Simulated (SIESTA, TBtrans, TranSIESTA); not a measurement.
# 5 layers of Pt in Cu(100), on the host's in-plane sites (relaxed at zero bias, lead layers held): electron transport, part 3 of 3

A study of how the conductance of 5 layers of Pt in Cu(100), on the host's in-plane sites (relaxed at zero bias, lead layers held) changes with the level of theory. The current runs along the third cell vector; the first and last atoms are layers of the leads.

SIESTA 5.4.2, TranSIESTA 5.4.2 and TBtrans 5.4.2; PBE, numerical atomic orbitals (DZP), PseudoDojo norm-conserving files converted to PSML; other levels are named step by step (the session's first sound run).

So far, conductance (G₀): step 6 (T(E) at 0 V) 0.574. Also open channels of the lead: step 6 0.892.

In doubt: a PseudoDojo file used here is known to give poor structures and forces (steps 8, 11, 12), which bears on pressures, cells, forces and phonons.

## 8. T(E) at 0 V (run 2)

This step: PBE, numerical atomic orbitals (SZP), PseudoDojo norm-conserving files converted to PSML; Hamiltonian of the periodic cell between leads' self-energies (TBtrans 5.4.2).

Contents of TBT.fdf:

```
TS.Voltage 0 eV
TBT.HS DEV.TSHS
%block TBT.k
  20 0 0 0.0
  0 20 0 0.0
  0 0 1 0.0
%endblock TBT.k
%block TBT.Contour.line
  from -0.62 eV to 0.62 eV
  delta 0.04 eV
  method mid-rule
%endblock TBT.Contour.line
TBT.T.Bulk true
TBT.DOS.Gf true
TBT.T.Eig 0
TBT.Elecs.Eta 0.0001 eV
%include DEV.fdf
```

Command:

```sh
> OMP_NUM_THREADS=1 mpirun -n 4 tbtrans TBT.fdf > szp.tbt0.out
```

Log:

```text
[set-up: chosen lines alone; mixer, timer, moment and ruler lines and repeats of a warning are left out throughout]
                           *  WELCOME TO TBtrans  *
reinit: Reading from file TBT.fdf
reinit: System Label: DEV
tbt: Number of transport k-points = 202
tbt: Electronic temperature (reference)             =  300.0000 K
tbt: No applied bias
tbt:           >> Electrodes <<
tbt: >> Left
tbt:   Chemical shift                               =    0.000000 eV
tbt:   Electronic temperature                       =  300.000000 K
[...]
tbt:   Electronic temperature                       =  300.000000 K
tbt:   Electrode self-energy imaginary Eta          =  0.1000E-03 eV
ts:              >> TBtrans contour <<
 Left principal cell is perfect!
 Right principal cell is perfect!
Region (10): [A]-device
  [ 5 -- 14 ]
  [ 1 -- 4 ]
  [ 5 -- 8 ]
  [ 15 -- 18 ]
  [ 11 -- 14 ]
Region (4): [TRI] device region
tbt: [memory] sum of electrode and sparse: 3.891 MB
tbt: Estimated file size of DEV.TBT.nc: 5.671 MB
[...]
Currents (ensure entire Fermi function window):
Left -> Right, V [V] / I [A]:  0.00000     V /  0.00000     A
Left -> Right, V [V] / P [W]:  0.00000     V /  0.00000     W
```

Run time: 31 s. Hardware: 4 MPI ranks of Arm Neoverse V1, shared host; peak memory 0.18 GiB.

One spin. Table of transmission by energy, zero at the Fermi level:

```
energy (eV)  transmission
     -0.600         0.421
     -0.520         0.448
     -0.440         0.365
     -0.400         0.433
     -0.360         0.436
     -0.320         0.419
     -0.240         0.412
     -0.160         0.405
     -0.120         0.441
     -0.040         0.495
      0.000         0.466
      0.040         0.451
      0.120         0.422
      0.160         0.436
      0.240         0.481
      0.320         0.476
      0.400         0.456
      0.440         0.450
      0.520         0.446
      0.600         0.463
```

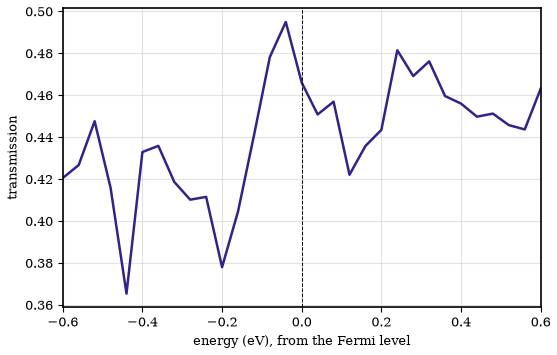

Transmission, plotted against energy.

The conductance is 0.468 G0, 18 % under that of the case periodic cell. The layers next to the electrodes carry up to 3.5 times the density of states of their neighbours, as a mean over the energy window, which a clean join to the bulk electrodes would not give, so these densities of states aren't the junction's own. In two junctions of this kind that were run again with their own Hamiltonian in the electrode layers, the excess vanished and the conductance moved by 4 and 5 % (one of them with a smaller broadening too); single k-points can move more. Per area that is a resistance of 0.00183 Ω µm², or 0.886 fΩ m² once the contact resistance of the lead's 0.9071 channels (thermal mean) is taken off.

## 9. The junction at zero bias, case functional LDA, periodic cell

This step: LDA, numerical atomic orbitals (DZP), PseudoDojo norm-conserving files converted to PSML; periodic run of the junction (SIESTA 5.4.2).

Changed here: functional LDA, periodic cell. The functional moves the levels of the channel against the Fermi level. The electrode was run again at this level first.

Contents of DEV.fdf:

```
SystemLabel DEV
NumberOfAtoms 18
NumberOfSpecies 2
%block ChemicalSpeciesLabel
  1 29 Cu
  2 78 Pt
%endblock ChemicalSpeciesLabel
LatticeConstant 1.0 Ang
%block LatticeVectors
  2.573869 0.000000 0.000000
  0.000000 2.573869 0.000000
  0.000000 0.000000 35.466163
%endblock LatticeVectors
AtomicCoordinatesFormat Ang
%block AtomicCoordinatesAndAtomicSpecies
  0.000000 0.000000 0.910000 1
  1.286934 1.286934 2.730000 1
  0.000000 0.000000 4.550000 1
  1.286934 1.286934 6.370000 1
  -0.000001 -0.000000 8.373963 1
  1.286935 1.286934 10.335289 1
  0.000000 0.000000 12.368852 2
  1.286934 1.286934 14.602662 2
  -0.000000 -0.000000 16.825215 2
  1.286934 1.286934 19.045802 2
  -0.000001 -0.000001 21.276687 2
  1.286934 1.286934 23.299674 1
  0.000000 -0.000000 25.242263 1
  1.286935 1.286935 27.175530 1
  0.000000 0.000000 29.096163 1
  1.286934 1.286934 30.916163 1
  0.000000 0.000000 32.736163 1
  1.286934 1.286934 34.556163 1
%endblock AtomicCoordinatesAndAtomicSpecies
XC.Functional LDA
XC.Authors PW92
PAO.BasisSize DZP
PAO.EnergyShift 0.01 Ry
PAO.SplitNorm 0.15
Mesh.Cutoff 300 Ry
ElectronicTemperature 300 K
Spin non-polarized
MaxSCFIterations 200
SCF.MustConverge true
SCF.DM.Tolerance 0.0001
SCF.H.Tolerance 0.001 eV
SCF.Mixer.Method Pulay
SCF.Mixer.Weight 0.05
SCF.Mixer.History 10
WriteMullikenPop 1
%block kgrid.MonkhorstPack
  10 0 0 0.0
  0 10 0 0.0
  0 0 2 0.0
%endblock kgrid.MonkhorstPack
%block TS.Elecs
  Left
  Right
%endblock TS.Elecs
%block TS.Elec.Left
  HS ELEC.TSHS
  DM-init bulk
  chemical-potential Left
  semi-inf-direction -A3
  electrode-position 1
  bulk true
  Eta 0.0001 eV
  Out-of-core true
  tbt.Out-of-core false
%endblock TS.Elec.Left
%block TS.Elec.Right
  HS ELEC.TSHS
  DM-init bulk
  chemical-potential Right
  semi-inf-direction +A3
  electrode-position end -1
  bulk true
  Eta 0.0001 eV
  Out-of-core true
  tbt.Out-of-core false
%endblock TS.Elec.Right
%block TS.ChemPots
  Left
  Right
%endblock TS.ChemPots
%block TS.ChemPot.Left
  mu V/2
  contour.eq
    begin
      C-Left
      T-Left
    end
%endblock TS.ChemPot.Left
%block TS.Contour.C-Left
  part circle
  from -130.0 eV + V/2 to -10 kT + V/2
  points 40
  method g-legendre
%endblock TS.Contour.C-Left
%block TS.Contour.T-Left
  part tail
  from prev to inf
  points 10
  method g-fermi
%endblock TS.Contour.T-Left
%block TS.ChemPot.Right
  mu -V/2
  contour.eq
    begin
      C-Right
      T-Right
    end
%endblock TS.ChemPot.Right
%block TS.Contour.C-Right
  part circle
  from -130.0 eV - V/2 to -10 kT - V/2
  points 40
  method g-legendre
%endblock TS.Contour.C-Right
%block TS.Contour.T-Right
  part tail
  from prev to inf
  points 10
  method g-fermi
%endblock TS.Contour.T-Right
TS.Elecs.Neglect.Principal true
TS.Contours.Eq.Pole 2.5 eV
%block TS.Contours.nEq
  neq
%endblock TS.Contours.nEq
%block TS.Contour.nEq.neq
  part line
  from -|V|/2 - 5 kT to |V|/2 + 5 kT
  delta 0.02 eV
  method mid-rule
%endblock TS.Contour.nEq.neq
Diag.ParallelOverK true
SaveElectrostaticPotential true
DM.UseSaveDM true
SolutionMethod diagon
TS.HS.Save true
```

Command:

```sh
> OMP_NUM_THREADS=1 mpirun -n 4 siesta DEV.fdf > lda.scf0.out
```

Log:

```text
[...]
initatomlists: Number of atoms, orbitals, and projectors:     18   342   394
siesta: k-grid: Number of k-points = 116
Attempting to read DM from file... Failed...
InitMesh: MESH = 30 x 30 x 384 = 345600
[...]
iscf     Eharris(eV)        E_KS(eV)     FreeEng(eV)     dDmax    Ef(eV) dHmax(eV)
[...]
scf:   36   -84779.033777   -84779.033777   -84779.061474  0.000046 -1.756430  0.001601
   scf:   37   -84779.033777   -84779.033777   -84779.061474  0.000050 -1.756526  0.001232
   scf:   38   -84779.033778   -84779.033778   -84779.061474  0.000051 -1.756538  0.001326
   scf:   39   -84779.033777   -84779.033777   -84779.061474  0.000021 -1.756556  0.000736
[...]
SCF Convergence by DM+H criterion
max |DM_out - DM_in|         :     0.0000211718
max |H_out - H_in|      (eV) :     0.0007361863
SCF cycle converged after 39 iterations
siesta:         Total =  -84779.033777
siesta:         Fermi =      -1.756556
Job completed
```

The job ended after 3.5 min (4 MPI ranks; peak memory 0.95 GiB).

Counted from each run's Fermi level, the end layer's on-site energies lie 0.064 eV from those of the bulk electrode, a step that scatters a little.

## 10. Transmission at zero bias

This step: LDA, numerical atomic orbitals (DZP), PseudoDojo norm-conserving files converted to PSML; Hamiltonian of the periodic cell between leads' self-energies (TBtrans 5.4.2).

TBT.fdf is that of step 8.

Command:

```sh
> OMP_NUM_THREADS=1 mpirun -n 4 tbtrans TBT.fdf > lda.tbt0.out
```

Log:

```text
[set-up: chosen lines alone; mixer, timer, moment and ruler lines and repeats of a warning are left out throughout]
                           *  WELCOME TO TBtrans  *
reinit: Reading from file TBT.fdf
reinit: System Label: DEV
tbt: Number of transport k-points = 202
tbt: Electronic temperature (reference)             =  300.0000 K
tbt: No applied bias
tbt:           >> Electrodes <<
tbt: >> Left
tbt:   Chemical shift                               =    0.000000 eV
tbt:   Electronic temperature                       =  300.000000 K
[...]
tbt:   Electronic temperature                       =  300.000000 K
tbt:   Electrode self-energy imaginary Eta          =  0.1000E-03 eV
ts:              >> TBtrans contour <<
 Left principal cell is perfect!
 Right principal cell is perfect!
Region (10): [A]-device
  [ 5 -- 14 ]
  [ 1 -- 4 ]
  [ 5 -- 8 ]
  [ 15 -- 18 ]
  [ 11 -- 14 ]
Region (4): [TRI] device region
tbt: [memory] sum of electrode and sparse: 6.348 MB
tbt: Estimated file size of DEV.TBT.nc: 8.252 MB
[...]
Currents (ensure entire Fermi function window):
Left -> Right, V [V] / I [A]:  0.00000     V /  0.00000     A
Left -> Right, V [V] / P [W]:  0.00000     V /  0.00000     W
```

Elapsed: 85 s, on 4 MPI ranks; peak memory 0.2 GiB.

One spin. Table of transmission by energy, zero at the Fermi level:

```
energy (eV)  transmission
     -0.600         0.502
     -0.520         0.550
     -0.480         0.484
     -0.320         0.532
     -0.240         0.530
     -0.200         0.491
     -0.080         0.610
      0.000         0.567
      0.080         0.526
      0.200         0.535
      0.320         0.549
      0.480         0.567
      0.520         0.572
      0.600         0.553
```

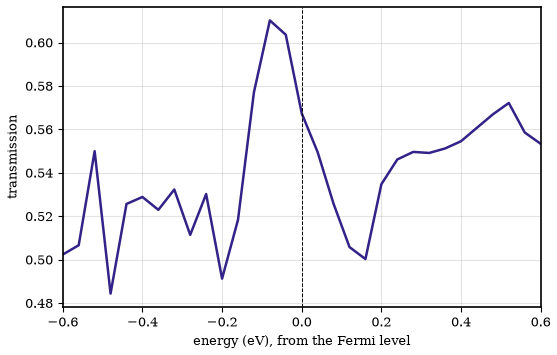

Transmission against energy.

The conductance is 0.570 G0, 0.62 % under that of the case periodic cell. The layers next to the electrodes carry up to 12 times the density of states of their neighbours, as a mean over the energy window, which a clean join to the bulk electrodes would not give, so these densities of states aren't the junction's own. In two junctions of this kind that were run again with their own Hamiltonian in the electrode layers, the excess vanished and the conductance moved by 4 and 5 % (one of them with a smaller broadening too); single k-points can move more. Per area that is a resistance of 0.00150 Ω µm², or 0.547 fΩ m² once the contact resistance of the lead's 0.8971 channels (thermal mean) is taken off.

## 11. Self-consistent junction, 0 V (run 2)

This step: PBE, numerical atomic orbitals (DZP), PseudoDojo norm-conserving files converted to PSML; periodic run of the junction (SIESTA 5.4.2).

 The transverse mesh named in this case acts in the transmission step alone.

Changes to DEV.fdf since step 9:

```diff
@@ -34,4 +34,4 @@
 %endblock AtomicCoordinatesAndAtomicSpecies
-XC.Functional LDA
-XC.Authors PW92
+XC.Functional GGA
+XC.Authors PBE
 PAO.BasisSize DZP
```

Command:

```sh
> OMP_NUM_THREADS=1 mpirun -n 4 siesta DEV.fdf > dense.scf0.out
```

Log:

```text
[...]
initatomlists: Number of atoms, orbitals, and projectors:     18   342   394
siesta: k-grid: Number of k-points = 116
Attempting to read DM from file... Failed...
InitMesh: MESH = 30 x 30 x 384 = 345600
[...]
iscf     Eharris(eV)        E_KS(eV)     FreeEng(eV)     dDmax    Ef(eV) dHmax(eV)
[...]
scf:   36   -84819.913623   -84819.913621   -84819.941825  0.000139 -1.361914  0.003002
   scf:   37   -84819.913627   -84819.913624   -84819.941826  0.000156 -1.361600  0.003508
   scf:   38   -84819.913628   -84819.913626   -84819.941827  0.000078 -1.361618  0.001076
   scf:   39   -84819.913627   -84819.913627   -84819.941827  0.000028 -1.361593  0.000844
[...]
SCF Convergence by DM+H criterion
max |DM_out - DM_in|         :     0.0000283820
max |H_out - H_in|      (eV) :     0.0008436251
SCF cycle converged after 39 iterations
siesta:         Total =  -84819.913627
siesta:         Fermi =      -1.361593
Job completed
```

Elapsed: 3.5 min, on 4 MPI ranks; peak memory 0.95 GiB.

Counted from each run's Fermi level, the end layer's on-site energies lie 0.066 eV from those of the bulk electrode, a step that scatters a little.

## 12. T(E) at 0 V (run 3)

This step: PBE, numerical atomic orbitals (DZP), PseudoDojo norm-conserving files converted to PSML; Hamiltonian of the periodic cell between leads' self-energies (TBtrans 5.4.2).

Changes to TBT.fdf since step 10:

```diff
@@ -3,4 +3,4 @@
 %block TBT.k
-  20 0 0 0.0
-  0 20 0 0.0
+  40 0 0 0.0
+  0 40 0 0.0
   0 0 1 0.0
```

Command:

```sh
> OMP_NUM_THREADS=1 mpirun -n 4 tbtrans TBT.fdf > dense.tbt0.out
```

Log:

```text
[set-up: chosen lines alone; mixer, timer, moment and ruler lines and repeats of a warning are left out throughout]
                           *  WELCOME TO TBtrans  *
reinit: Reading from file TBT.fdf
reinit: System Label: DEV
tbt: Number of transport k-points = 802
tbt: Electronic temperature (reference)             =  300.0000 K
tbt: No applied bias
tbt:           >> Electrodes <<
tbt: >> Left
tbt:   Chemical shift                               =    0.000000 eV
tbt:   Electronic temperature                       =  300.000000 K
[...]
tbt:   Electronic temperature                       =  300.000000 K
tbt:   Electrode self-energy imaginary Eta          =  0.1000E-03 eV
ts:              >> TBtrans contour <<
 Left principal cell is perfect!
 Right principal cell is perfect!
Region (10): [A]-device
  [ 5 -- 14 ]
  [ 1 -- 4 ]
  [ 5 -- 8 ]
  [ 15 -- 18 ]
  [ 11 -- 14 ]
Region (4): [TRI] device region
tbt: [memory] sum of electrode and sparse: 6.313 MB
tbt: Estimated file size of DEV.TBT.nc: 32.749 MB
[...]
Currents (ensure entire Fermi function window):
Left -> Right, V [V] / I [A]:  0.00000     V /  0.00000     A
Left -> Right, V [V] / P [W]:  0.00000     V /  0.00000     W
```

It took 5.6 min on 4 MPI ranks; peak memory 0.26 GiB.

One spin. Table of transmission by energy, zero at the Fermi level:

```
energy (eV)  transmission
     -0.600         0.542
     -0.480         0.507
     -0.320         0.474
     -0.200         0.519
     -0.120         0.563
     -0.080         0.560
      0.000         0.554
      0.080         0.529
      0.200         0.533
      0.320         0.555
      0.480         0.564
      0.520         0.570
      0.600         0.559
```

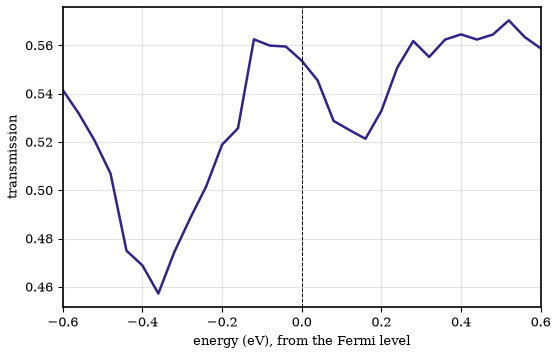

Transmission against energy.

The conductance is 0.551 G0, 3.9 % under that of the case periodic cell. The layers next to the electrodes carry up to 7.5 times the density of states of their neighbours, as a mean over the energy window, which a clean join to the bulk electrodes would not give, so these densities of states aren't the junction's own. In two junctions of this kind that were run again with their own Hamiltonian in the electrode layers, the excess vanished and the conductance moved by 4 and 5 % (one of them with a smaller broadening too); single k-points can move more. Per area that is a resistance of 0.00155 Ω µm², or 0.610 fΩ m² once the contact resistance of the lead's 0.9082 channels (thermal mean) is taken off.

## 13. Levels compared

This step: transmission of one junction over levels of basis, functional and code, with cost (SIESTA post-processed).

The levels are set side by side. They share one geometry, unless a row names other leads, so they differ by the settings that each row names.

Times from shared hosts. Ladder, by row:

```
                                 level  program  T at E_F, sum over listed spins  conductance (G0)  r.m.s. of T(E) from the first row  core-minutes, all zero-bias steps
                         periodic cell  TBtrans                           0.5718            0.5737                                  0                               20.8
              basis SZP, periodic cell  TBtrans                           0.4661            0.4677                             0.1042                                9.1
         functional LDA, periodic cell  TBtrans                           0.5674            0.5701                            0.01302                              20.48
periodic cell, transverse k mesh 40×40  TBtrans                           0.5536            0.5511                            0.02979                              37.56
```

1e-10 stands for smaller values and for energies where a level's lead has no channel. Transmission against energy, zero at the Fermi level:

```
energy (eV)  periodic cell  basis SZP, periodic cell  functional LDA, periodic cell  periodic cell, transverse k mesh …
     -0.600          0.497                     0.421                          0.502                               0.542
     -0.520          0.556                     0.448                          0.550                               0.521
     -0.440          0.487                     0.365                          0.526                               0.475
     -0.360          0.553                     0.436                          0.523                               0.457
     -0.280          0.519                     0.410                          0.511                               0.488
     -0.160          0.529                     0.405                          0.518                               0.526
     -0.040          0.602                     0.495                          0.604                               0.560
      0.000          0.572                     0.466                          0.567                               0.554
      0.160          0.508                     0.436                          0.500                               0.521
      0.280          0.571                     0.469                          0.550                               0.562
      0.440          0.558                     0.450                          0.561                               0.562
      0.520          0.571                     0.446                          0.572                               0.570
      0.600          0.553                     0.463                          0.553                               0.559
```

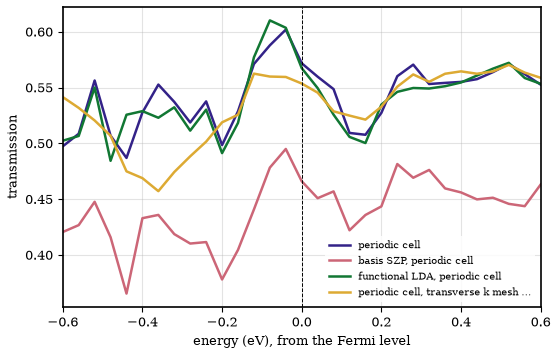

Transmission, plotted against energy.

## 14. Summary of results

| Property | Result |
| --- | --- |
| conductance, periodic cell | 0.574 G₀ |
| conductance, basis SZP, periodic cell | 0.468 G₀ |
| conductance, functional LDA, periodic cell | 0.570 G₀ |
| conductance, periodic cell, transverse k mesh 40×40 | 0.551 G₀ |
| largest force component left on a free atom in the relaxation shown, at its settings | 0.0574 eV/Å |

**Reading.** The conductance is 0.574 G0 by periodic cell and spans 0.468 (basis SZP, periodic cell) to 0.574 G0 (periodic cell) over the 4 levels of the ladder counted here; side tests aren't counted. So the choice matters moderately. In the case periodic cell the junction passes 64 % of what the lead's channels allow. Among rungs that give a conductance the cost spans 9.1 to 38 core-minutes on shared hosts, where costs within about 30 % count as alike and the number of cycles enters too; among the ladder's rungs the cheapest within 10 % of the conductance by periodic cell is functional LDA, periodic cell or periodic cell, a match at the Fermi level that need not hold over the whole curve. T(E) is not on one transverse mesh throughout (20×20 and 40×40), so differences between cases hold the meshes' errors too. The join to the bulk electrodes is poor in 4 of the transmission runs shown, as the density of states beside them shows, so differences of a few per cent between cases aren't significant. The film keeps the host's in-plane lattice and layer stacking, a strained phase that need not be stable. Spin-orbit coupling is left out. Of the session's 16 records, 4 are not shown: repeated electrode runs and relaxations, cycles of the same form as earlier ones, some side tests of settings, or summaries that rest on unsound runs.

[Logs are printed without paths, hosts, clocks, repeated set-up lines and the standing remarks that a program may print on its own settings, such as how far it seeks lower states.]

[Hosts, paths, dates, database ids (printed as entryN), source tags and the programs' standing remarks are cut or masked in the printed files.]

[The hand estimate by Mott's formula is printed only where it lies within 25 % of the full integral.]
